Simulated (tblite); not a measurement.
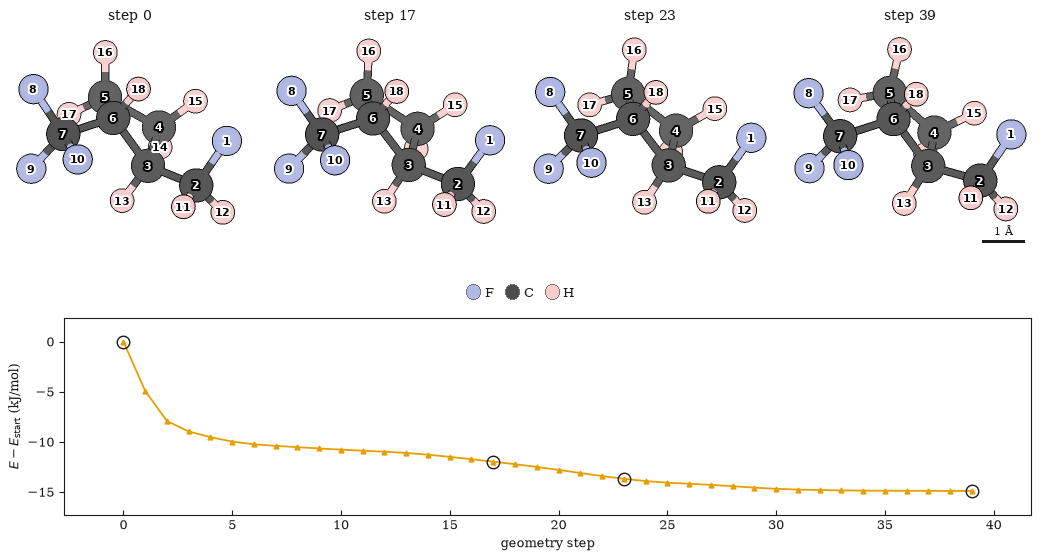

Frames of a relaxation of C6H8F4, marked on the history of the run. The picture is a ball-and-stick view, seen from a free direction.

Computed with GFN2-xTB geometry optimisation, gas phase in tblite 0.8.0. 

**What happens along the run?**

Over 39 geometry steps the energy falls by 14.9 kJ/mol. The largest moves after the best rigid fit, 0.40 Å, are those of H14 and H16. By element the largest moves are H 0.40 Å, F 0.29 Å, C 0.18 Å. Near-neighbour distances that change, for instance: C2–C3 1.496 → 1.518 Å, C3–C4 1.558 → 1.541 Å, C4–C5 1.552 → 1.537 Å, C6–C7 1.496 → 1.510 Å. Bond angles that change, for instance: C5–C6–H18 111.2° → 113.6°, F8–C7–F9 108.7° → 106.4°, C4–C3–H13 110.4° → 112.7°. From step 0 to 17: H14 moves most (0.11 Å), energy −12.0 kJ/mol. From step 17 to 23: H16 moves most (0.17 Å), energy −1.71 kJ/mol. From step 23 to 39: H atoms move most (0.14 Å), energy −1.21 kJ/mol.

```
step  E − E(0), kJ/mol
   0              0.00
   1             -4.92
   2             -7.92
   3             -8.96
   4             -9.53
   5             -9.97
   6            -10.24
   7            -10.40
   8            -10.53
   9            -10.66
  10            -10.78
  12            -10.98
  13            -11.11
  15            -11.50
  16            -11.73
  18            -12.23
  19            -12.50
  21            -13.11
  22            -13.41
  24            -13.91
  25            -14.07
  27            -14.29
  28            -14.42
  30            -14.69
  31            -14.76
  33            -14.85
  34            -14.87
  36            -14.88
  37            -14.89
  39            -14.90
```

The GFN2-xTB geometry optimisation behind this (18 atoms in its input) took 0.43 s of wall time on one thread of Arm Neoverse N1, with a peak memory of 0.18 GiB. The host was shared, so the time is rough.
